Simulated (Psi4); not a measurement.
# [C4H2]+ (SMILES C#C[C]=[CH+]): UTPSSh/def2-SVPD

Aim: the vertical electron affinity of [C4H2]+ at UTPSSh/def2-SVPD, from 2 runs. 

The calculation is run with Psi4 1.11.

### Step 1. Starting point

The species is [C4H2]+ (6 atoms), typed as a doublet with charge +1. SMILES: `C#C[C]=[CH+]`. Geometry: relaxed at GFN2-xTB.

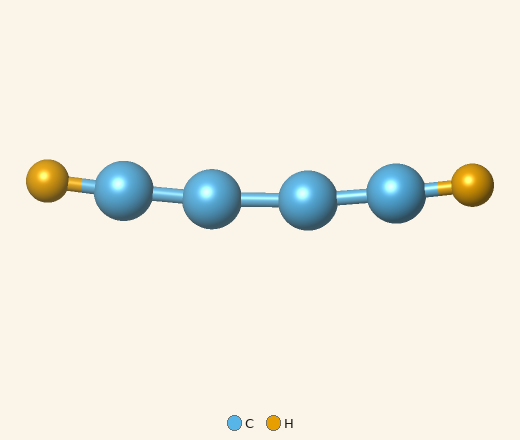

The structure, seen from a chosen angle (carbon blue, hydrogen amber).

### Step 2. Energy and gradient at UTPSSh/def2-SVPD

The input, calc.in:

```
memory 1.6 GB

molecule geom {
  1 2
  C      1.819810    -0.389410    -0.346970
  C      0.639370    -0.067610    -0.212330
  C     -0.643770     0.212280     0.021650
  C     -1.821170     0.395140     0.330330
  H      2.840800    -0.682740    -0.418180
  H     -2.835040     0.532340     0.625480
  units angstrom
  symmetry c1
  no_reorient
  no_com
}

set {
  basis def2-SVPD
  reference uks
  puream true
  e_convergence 1e-09
  d_convergence 1e-08
  scf_type pk
  dft_radial_points 99
  dft_spherical_points 590
  maxiter 200
}

e_tot, wfn = gradient('tpssh', return_wfn=True)
oeprop(wfn, 'DIPOLE', 'QUADRUPOLE', 'WIBERG_LOWDIN_INDICES')
```

The run is started by

```bash
$ psi4 -n 1 calc.in calc.out
```

calc.out, shortened:

```text
[...]
  Running in c1 symmetry.
[...]
  Nuclear repulsion =   77.020939584956309
[...]
  Multiplicity = 2
[...]
  Nalpha       = 13
  Nbeta        = 12
[...]
    Number of basis functions: 96
[...]
   @UKS iter   1:  -152.93353273196649   -2.24158e-01   4.20601e-03 DIIS/ADIIS
[...]
   @UKS iter  13:  -153.02802695839429   -2.00941e-11   8.77778e-09 DIIS
[...]
   @S^2 Observed:                7.669123895E-01
[...]
    Orbital Energies [Eh]
    ---------------------
    Alpha Occupied:
       1A    -10.449569     2A    -10.449520     3A    -10.437392
       4A    -10.436669     5A     -1.057912     6A     -1.004924
       7A     -0.887085     8A     -0.775259     9A     -0.758044
      10A     -0.626406    11A     -0.608222    12A     -0.541996
      13A     -0.517146
    Alpha Virtual:
      14A     -0.325810    15A     -0.307058    16A     -0.150954
      17A     -0.137989    18A     -0.125561    19A     -0.117463
      20A     -0.110628    21A     -0.082775    22A     -0.017322
      23A     -0.014335    24A      0.007890    25A      0.007983
[...]
  @UKS Final Energy:  -153.02802695839429
   => Energetics <=
    Nuclear Repulsion Energy =             77.0209395849563094
    One-Electron Energy =                -350.0214135894522656
    Two-Electron Energy =                 139.8338332494282952
    DFT Exchange-Correlation Energy =     -19.8613862033266138
    Empirical Dispersion Energy =           0.0000000000000000
    VV10 Nonlocal Energy =                  0.0000000000000000
    Total Energy =                       -153.0280269583942925
[...]
  -Total Gradient:
     Atom            X                  Y                   Z
    ------   -----------------  -----------------  -----------------
       1       -0.008482702090     0.001714358411     0.000962093444
       2        0.020277945277    -0.004862684737    -0.002920541989
       3       -0.020335827268     0.004753580004     0.003577813138
       4        0.008650667529    -0.002090593184    -0.001419332495
       5       -0.013716093819     0.003217782575     0.002566149767
       6        0.013606053645    -0.002731061065    -0.002767629852
[...]
 Multipole Moments:
 ------------------------------------------------------------------------------------
     Multipole            Electronic (a.u.)      Nuclear  (a.u.)        Total (a.u.)
 ------------------------------------------------------------------------------------
 L = 1.  Multiply by 2.5417464519 to convert [e a0] to [Debye]
 Dipole X            :          0.0545991           -0.0544241            0.0001750
 Dipole Y            :         -1.4311967            1.4210740           -0.0101226
 Dipole Z            :          1.9735799           -1.9589279            0.0146520
 Magnitude           :                                                    0.0178095
 L = 2.  Multiply by 1.3450342976 to convert [e a0^2] to [Debye ang]
 Quadrupole XX       :       -213.4369009          217.1822030            3.7453020
 Quadrupole XY       :         42.4766877          -46.7726385           -4.2959508
[...]
```

Run time: 68 s. Hardware: 1 thread of Intel Xeon Platinum 8488C (Sapphire Rapids), shared host; peak memory 0.79 GiB.

### Step 3. Singlet neutral C4H2

The input, job.py:

```python
import psi4

psi4.set_memory(1600000000)
psi4.set_num_threads(1)
psi4.set_output_file('c4h2.out', False)

geom = psi4.geometry("""
0 1
C      1.819810    -0.389410    -0.346970
C      0.639370    -0.067610    -0.212330
C     -0.643770     0.212280     0.021650
C     -1.821170     0.395140     0.330330
H      2.840800    -0.682740    -0.418180
H     -2.835040     0.532340     0.625480
units angstrom
symmetry c1
""")

psi4.set_options({
    'basis': 'def2-SVPD',
    'puream': True,
    'e_convergence': 1e-09,
    'd_convergence': 1e-08,
    'scf_type': 'pk',
    'dft_radial_points': 99,
    'dft_spherical_points': 590,
})

result, w = psi4.gradient("TPSSH", return_wfn=True)
psi4.oeprop(w, "QUADRUPOLE", "WIBERG_LOWDIN_INDICES", "MAYER_INDICES")
print('gradient / Eh bohr^-1')
print(result.np.round(6))
print(f'energy = {w.energy():.10f} Eh')
```

The run is started by

```bash
$ python job.py
```

c4h2.out, shortened:

```text
[...]
  Running in c1 symmetry.
[...]
  Nuclear repulsion =   77.020939584956309
[...]
  Multiplicity = 1
[...]
  Nalpha       = 13
  Nbeta        = 13
[...]
    Number of basis functions: 96
[...]
   @RKS iter   1:  -153.15888651099630   -4.49511e-01   6.25003e-03 DIIS/ADIIS
[...]
   @RKS iter  12:  -153.38335322955780   -4.26326e-13   6.58240e-10 DIIS
[...]
  @RKS Final Energy:  -153.38335322955780
   => Energetics <=
    Nuclear Repulsion Energy =             77.0209395849563094
    One-Electron Energy =                -357.0418281827533065
    Two-Electron Energy =                 146.7697813613314963
    DFT Exchange-Correlation Energy =     -20.1322459930922868
    Empirical Dispersion Energy =           0.0000000000000000
    VV10 Nonlocal Energy =                  0.0000000000000000
    Total Energy =                       -153.3833532295577982
[...]
  -Total Gradient:
     Atom            X                  Y                   Z
    ------   -----------------  -----------------  -----------------
       1        0.023342679288    -0.007151292330    -0.002426951561
       2       -0.051758616919     0.013383819197     0.006905850970
       3        0.051463046637    -0.008059963046    -0.013126611156
       4       -0.023011000107     0.002792388625     0.006898091147
       5       -0.006104558261     0.000926565673     0.002083216498
       6        0.006068412600    -0.001891023300    -0.000334186984
[...]
 Multipole Moments:
 ------------------------------------------------------------------------------------
     Multipole            Electronic (a.u.)      Nuclear  (a.u.)        Total (a.u.)
 ------------------------------------------------------------------------------------
 L = 1.  Multiply by 2.5417464519 to convert [e a0] to [Debye]
 Dipole X            :         -0.0062770            0.0077733            0.0014963
 Dipole Y            :          0.1364127           -0.2029699           -0.0665572
 Dipole Z            :         -0.1847790            0.2797673            0.0949883
 Magnitude           :                                                    0.1159952
 L = 2.  Multiply by 1.3450342976 to convert [e a0^2] to [Debye ang]
 Quadrupole XX       :       -226.9827158          217.1820914           -9.8006245
 Quadrupole XY       :         44.9867453          -46.7697245           -1.7829793
[...]
```

The script printed:

```text
gradient / Eh bohr^-1
[[ 0.023343 -0.007151 -0.002427]
 [-0.051759  0.013384  0.006906]
 [ 0.051463 -0.00806  -0.013127]
 [-0.023011  0.002792  0.006898]
 [-0.006105  0.000927  0.002083]
 [ 0.006068 -0.001891 -0.000334]]
energy = -153.3833532296 Eh
```

Run time: 55 s. Hardware: 1 thread of Intel Xeon Platinum 8488C (Sapphire Rapids), shared host; peak memory 0.8 GiB.

### Step 4. Results

Level: UTPSSh/def2-SVPD.

| quantity | value |
| --- | --- |
| doublet [C4H2]+: total energy | -153.02803 Eh |
| doublet [C4H2]+: HOMO energy (highest over α and β) | -13.78 eV |
| doublet [C4H2]+: LUMO energy (lowest over α and β) | -12.48 eV |
| doublet [C4H2]+: ⟨S²⟩ | 0.767 |
| doublet [C4H2]+: largest force on an atom | 1.090 eV/Å |
| singlet neutral C4H2: total energy | -153.38335 Eh |
| singlet neutral C4H2: dipole moment | 0.29 D |
| singlet neutral C4H2: HOMO energy | -6.87 eV |
| singlet neutral C4H2: LUMO energy | -1.48 eV |
| singlet neutral C4H2: HOMO–LUMO gap | 5.39 eV |
| singlet neutral C4H2: largest force on an atom | 2.772 eV/Å |
| vertical electron affinity (to the singlet neutral) | 9.669 eV |

**Reading.** At fixed nuclei the extra electron is bound by 9.67 eV (223 kcal/mol). The largest force (doublet [C4H2]+) is 1.09 eV/Å: the shape isn't a stationary point for this species at this level.
